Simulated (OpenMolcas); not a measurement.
# A workflow on C5H12O (neopentyl alcohol)

Wanted: the energy (HF/ANO-R0), then the vertical excitations (CASSCF(8,8)/ANO-R1), then the vertical excitations (CASPT2(8,8)/ANO-R1) of C5H12O (neopentyl alcohol). 

The results are computed with OpenMolcas 26.06.

## 1. Starting point

C5H12O: 18 atoms, total charge 0, spin state singlet. As SMILES, `CC(C)(C)CO`. The coordinates come from a GFN2-xTB relaxation. This is one conformer, not always the lowest.

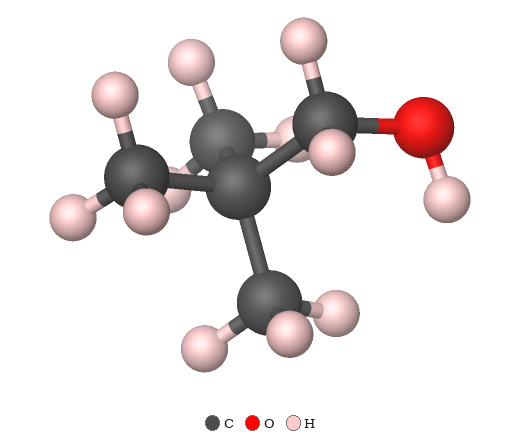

Viewed from a chosen angle; carbon dark grey, oxygen red, hydrogen pink.

## 2. The energy at HF/ANO-R0 (sfX2C) (run 1)

step1.input

```
* C5H12O Hartree-Fock

&GATEWAY
  Coord
  18
  angstrom
  C       -0.350770      -1.376500       0.652090
  C        0.142820      -0.075280       0.018110
  C        1.644470       0.088560       0.257500
  C       -0.131790      -0.098830      -1.489180
  C       -0.587850       1.115980       0.671210
  O       -1.984390       1.093990       0.511390
  H       -0.058040      -1.423880       1.698230
  H       -1.435540      -1.429170       0.599650
  H        0.067860      -2.237440       0.136030
  H        2.014440       0.992650      -0.221490
  H        2.185310      -0.762050      -0.150120
  H        1.858250       0.153110       1.321880
  H        0.109500       0.862140      -1.941090
  H       -1.174770      -0.333410      -1.694300
  H        0.478860      -0.861440      -1.966820
  H       -0.172960       2.056500       0.276870
  H       -0.422390       1.097060       1.750890
  H       -2.183000       1.138010      -0.430850
  Basis=ANO-R0
  Group=NoSym

&SEWARD

&SCF
  PrOrbitals=0
```

Launch:

```sh
$ export MOLCAS_MEM=1860
$ pymolcas step1.input > step1.log
```

What it wrote:

```text
--- Start Module: gateway ---
[...]
--- Stop Module: gateway /rc=_RC_ALL_IS_WELL_ ---
--- Start Module: seward ---
[...]
      Basis functions           42
--- Stop Module: seward /rc=_RC_ALL_IS_WELL_ ---
[...]
--- Start Module: scf ---
[...]
       Convergence after  11 Iterations
[...]
::    Total SCF energy                               -270.1899463642
[...]
      Total spin, S                                     0.0000000000
[...]
      Total electronic charge=   50.000000
      Total            charge=   -0.000000
[...]
      Dipole Moment (debye):
      Origin of the operator (angstrom)=   -0.2482    0.1429    0.1007
                   X=  3.3757E-01               Y=  2.0370E-02               Z= -1.0545E+00           Total=  1.1074E+00
      Quadrupole Moment (debye*angstrom):
[...]
--- Stop Module: scf /rc=_RC_ALL_IS_WELL_ ---
[...]
```

It took 5.7 s on 1 thread of Arm Neoverse V1, shared host; peak memory 0.39 GiB.

## 3. The vertical excitations at CASSCF(8,8)/ANO-R1 (sfX2C, RICD fitting, 3 states averaged) (run 2)

step2.inp

```
&GATEWAY
  Coord
  18
  angstrom
  C       -0.350770      -1.376500       0.652090
  C        0.142820      -0.075280       0.018110
  C        1.644470       0.088560       0.257500
  C       -0.131790      -0.098830      -1.489180
  C       -0.587850       1.115980       0.671210
  O       -1.984390       1.093990       0.511390
  H       -0.058040      -1.423880       1.698230
  H       -1.435540      -1.429170       0.599650
  H        0.067860      -2.237440       0.136030
  H        2.014440       0.992650      -0.221490
  H        2.185310      -0.762050      -0.150120
  H        1.858250       0.153110       1.321880
  H        0.109500       0.862140      -1.941090
  H       -1.174770      -0.333410      -1.694300
  H        0.478860      -0.861440      -1.966820
  H       -0.172960       2.056500       0.276870
  H       -0.422390       1.097060       1.750890
  H       -2.183000       1.138010      -0.430850
  Basis = ANO-R0
  Group = NoSym

&SEWARD

&RASSCF
  FileOrb = $CurrDir/step1.ScfOrb
  Spin = 1
  Nactel = 8 0 0
  Inactive = 21
  Ras2 = 8
  CIRoot = 3 3 1
  OrbListing = Nothing
>>> COPY $Project.RunFile RUNFIL1
>>> COPY $Project.RasOrb INPORB

&GATEWAY
  Coord
  18
  angstrom
  C       -0.350770      -1.376500       0.652090
  C        0.142820      -0.075280       0.018110
  C        1.644470       0.088560       0.257500
  C       -0.131790      -0.098830      -1.489180
  C       -0.587850       1.115980       0.671210
  O       -1.984390       1.093990       0.511390
  H       -0.058040      -1.423880       1.698230
  H       -1.435540      -1.429170       0.599650
  H        0.067860      -2.237440       0.136030
  H        2.014440       0.992650      -0.221490
  H        2.185310      -0.762050      -0.150120
  H        1.858250       0.153110       1.321880
  H        0.109500       0.862140      -1.941090
  H       -1.174770      -0.333410      -1.694300
  H        0.478860      -0.861440      -1.966820
  H       -0.172960       2.056500       0.276870
  H       -0.422390       1.097060       1.750890
  H       -2.183000       1.138010      -0.430850
  Basis = ANO-R1
  Group = NoSym
  RICD

&SEWARD
>>> COPY $Project.RunFile RUNFIL2

&EXPBAS

&RASSCF
  FileOrb = $Project.ExpOrb
  Spin = 1
  Nactel = 8 0 0
  Inactive = 21
  Ras2 = 8
  CIRoot = 3 3 1
  OrbListing = Nothing
  OrbAppear = Compact
```

Launch:

```sh
$ export MOLCAS_MEM=1860
$ pymolcas step2.inp > step2.log
```

What it wrote:

```text
--- Start Module: gateway ---
[...]
      Basis functions           42
[...]
      Number of active orbitals                  8
[...]
      Spin quantum number                      0.0
[...]
      Active orbitals                            8
[...]
      Number of CSFs                          1764
[...]
      Number of root(s) required                 3
[...]
      Convergence after 47 iterations
[...]
      Natural orbitals and occupation numbers for root  1
      sym 1:   1.980363   1.969368   1.985016   1.993159   0.013764   0.023057   0.003393   0.031880
      Natural orbitals and occupation numbers for root  2
      sym 1:   1.980194   1.968417   1.994209   1.012678   0.985462   0.021816   0.002141   0.035083
      Natural orbitals and occupation numbers for root  3
      sym 1:   1.983138   1.966135   1.182994   1.955767   0.813766   0.035405   0.008937   0.053859
      ************************************************************************************************************************
      *                                                    Final results                                                     *
[...]
::    RASSCF root number  1 Total energy:   -270.23586190
::    RASSCF root number  2 Total energy:   -269.99510040
::    RASSCF root number  3 Total energy:   -269.91737624
[...]
      Basis functions          144
[...]
      Convergence after 40 iterations
[...]
::    RASSCF root number  1 Total energy:   -271.48323135
::    RASSCF root number  2 Total energy:   -271.19984332
::    RASSCF root number  3 Total energy:   -271.12615960
[...]
      Dipole Moment (debye):
      Origin of the operator (angstrom)=   -0.2482    0.1429    0.1007
                   X=  4.0364E+00               Y= -7.2685E-01               Z=  3.4095E+00           Total=  5.3334E+00
      Quadrupole Moment (debye*angstrom):
[...]
```

Run time: 66 s. Hardware: 1 thread of Arm Neoverse V1, shared host; peak memory 0.39 GiB.

The roots found:

```tsv
excited state	energy (eV)
1	7.711
2	9.716
```

## 4. The vertical excitations at CASPT2(8,8)/ANO-R1 (sfX2C, RICD fitting, ipea shift 0.25 Eh, pt2 variant MS, 3 states averaged) (run 3)

step3.inp

```
* C5H12O CASPT2
&GATEWAY
Coord
18
angstrom
C       -0.350770      -1.376500       0.652090
C        0.142820      -0.075280       0.018110
C        1.644470       0.088560       0.257500
C       -0.131790      -0.098830      -1.489180
C       -0.587850       1.115980       0.671210
O       -1.984390       1.093990       0.511390
H       -0.058040      -1.423880       1.698230
H       -1.435540      -1.429170       0.599650
H        0.067860      -2.237440       0.136030
H        2.014440       0.992650      -0.221490
H        2.185310      -0.762050      -0.150120
H        1.858250       0.153110       1.321880
H        0.109500       0.862140      -1.941090
H       -1.174770      -0.333410      -1.694300
H        0.478860      -0.861440      -1.966820
H       -0.172960       2.056500       0.276870
H       -0.422390       1.097060       1.750890
H       -2.183000       1.138010      -0.430850
Basis=ANO-R1
Group=NoSym
RICD
&SEWARD
&RASSCF
FileOrb=$CurrDir/step2.RasOrb
Spin=1
Nactel=8 0 0
Inactive=21
Ras2=8
CIRoot=3 3 1
OrbListing=Nothing
OrbAppear=Compact
&CASPT2
Multistate=all
Imaginary=0.2
&RASSI
NrOfJobIphs=1 all
IphNames
JOBMIX
EJob
```

Launch:

```sh
$ export MOLCAS_MEM=1860
$ pymolcas step3.inp > step3.log
```

What it wrote:

```text
[...]
      Basis functions          144
[...]
      Number of active orbitals                  8
[...]
      Spin quantum number                      0.0
[...]
      Active orbitals                            8
[...]
      Number of CSFs                          1764
[...]
      Number of root(s) required                 3
[...]
      Convergence after  6 iterations
[...]
      Natural orbitals and occupation numbers for root  1
      sym 1:   1.996790   1.975871   1.978464   1.981849   0.002326   0.017705   0.022739   0.024256
      Natural orbitals and occupation numbers for root  2
      sym 1:   1.997830   1.976387   1.983308   0.991847   1.003205   0.006282   0.016753   0.024388
      Natural orbitals and occupation numbers for root  3
      sym 1:   1.993051   1.977561   0.954611   1.983454   1.041965   0.016121   0.010941   0.022296
      ************************************************************************************************************************
      *                                                    Final results                                                     *
[...]
::    RASSCF root number  1 Total energy:   -271.48323303
::    RASSCF root number  2 Total energy:   -271.19984272
[...]
::    MS-CASPT2 Root  3     Total energy:   -271.98118272
[...]
::    RASSI State    1     Total energy:    -272.33819405537702
::    RASSI State    2     Total energy:    -272.05559454034130
::    RASSI State    3     Total energy:    -271.98118271668056
[...]
  SPIN-FREE ENERGIES:
  (Shifted by EMIN (a.u.) =       -272.3381940554)
 SF State       Relative EMIN(au)   Rel lowest level(eV)    D:o, cm**(-1)
     1             0.0000000000        0.0000000000              0.0000
     2             0.2825995150        7.6899245566          62023.4244
     3             0.3570113387        9.7147734315          78354.9320
[...]
```

Run time: 66 s. Hardware: 1 thread of Arm Neoverse V1, shared host; peak memory 0.2 GiB.

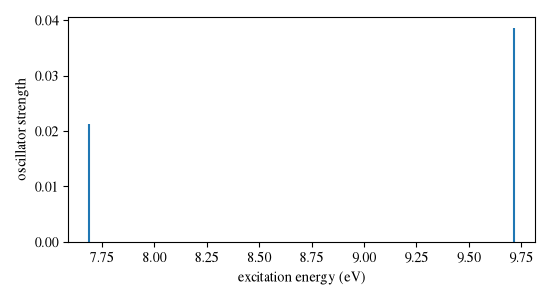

Vertical excitations as sticks.

The roots found:

```tsv
excited state	energy (eV)	strength
1	7.690	0.0212
2	9.715	0.0386
```

## 5. What came out

| quantity | value |
| --- | --- |
| run 1, HF/ANO-R0: total energy | -270.18995 Eh |
| run 1, HF/ANO-R0: dipole moment | 1.11 D |
| run 1, HF/ANO-R0: HOMO energy | -11.74 eV |
| run 1, HF/ANO-R0: LUMO energy | 4.27 eV |
| run 1, HF/ANO-R0: HOMO–LUMO gap | 16.01 eV |
| run 2, CASSCF(8,8)/ANO-R1: energy of the lowest of 3 roots | -271.48323 Eh |
| run 2, CASSCF(8,8)/ANO-R1: dipole moment (CASSCF density) | 2.37 D |
| run 2, CASSCF(8,8)/ANO-R1: lowest excitation energy within this active space | 7.71 eV |
| run 3, CASPT2(8,8)/ANO-R1: energy of the lowest of 3 roots | -272.33819 Eh |
| run 3, CASPT2(8,8)/ANO-R1: dipole moment (CASSCF density) | 2.37 D |
| run 3, CASPT2(8,8)/ANO-R1: lowest excitation energy within this active space | 7.69 eV |

Mulliken charges (run 1, HF/ANO-R0) run from -0.80 on C1 to +0.34 on H18. The orbitals (run 2, CASSCF(8,8)/ANO-R1) are averaged over several states, so each root lies above its own optimum (it can stand above Hartree-Fock), and forces and dipoles share that bias. The basis has no diffuse functions, so Rydberg states are missing or pushed up, and the true lowest state may lie lower. The orbitals (run 3, CASPT2(8,8)/ANO-R1) are averaged over several states, so each root lies above its own optimum (it can stand above Hartree-Fock), and forces and dipoles share that bias. The brightest of the 2 transitions from the ground state lies at 9.71 eV (128 nm, f = 0.039); the lowest, at 7.69 eV, has f = 0.021.
